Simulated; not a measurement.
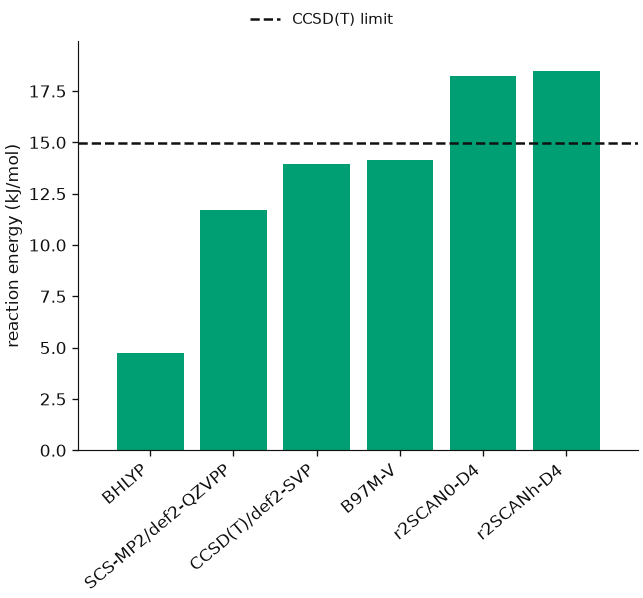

Electronic reaction energy of CH₇AlB₂ (B[CH](B)[AlH2]) + CH₆FPSi (C[SiH](F)P) → CH₇BFPSi (BP[SiH](C)F) + CH₆AlB (B[CH2][AlH2]) (SMILES in brackets) at several levels (functionals in def2-TZVPP unless a basis is named), isolated molecules at PBE0-D4 triple-zeta geometries, minima by their frequencies, no zero-point or thermal terms. The line is frozen-core CCSD(T) at the basis limit (MP2 extrapolated from triple and quadruple zeta, plus CCSD(T) less MP2 in a smaller set). No dispersion term is added to BHLYP. The distance of SCS-MP2/def2-QZVPP and CCSD(T)/def2-SVP to the limit includes basis error.

### Which level comes closest to the line (CCSD(T) limit), and which misses most?

Closest B97M-V (14.1 kJ/mol), against 15.0 kJ/mol; farthest BHLYP (4.7 kJ/mol).

### What do zero-point energy and temperature add?

Zero-point change 1.0 kJ/mol; at 298.15 K and 1 bar the CCSD(T) limit plus thermal terms gives an enthalpy of reaction of 18.4 and a free energy of 9.9 kJ/mol (harmonic PBE0-D4 modes, ideal gas).

Note: one conformer of each flexible molecule.
